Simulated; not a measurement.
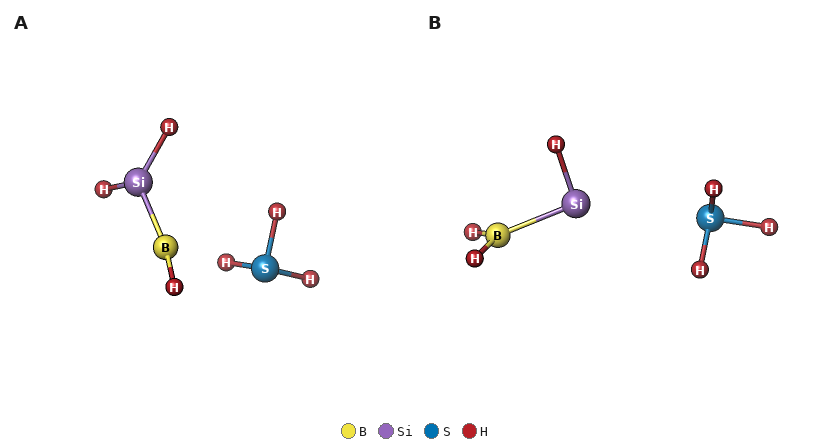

2 stationary structures of one formula. Charge +1, singlet. Geometries: PBE0-D4/def2-TZVP. Electronic energies: RHF-CCSD(T) (frozen core)/def2-TZVPP, without zero-point energy. No frequency run is at hand to confirm each as a minimum. Each is one conformer, not always the lowest.

### Which is lowest in energy, and by how much?

B is lowest; A lies 9.2 kcal/mol above it.

Timing: of two timed runs behind this (CCSD(T)/def2-TZVPP; inputs of 9 atoms), the shorter needed 37 s of wall time and the longer 38 s, on 2 threads of Arm Neoverse V1. The hosts were shared with other jobs. The program was a development build.
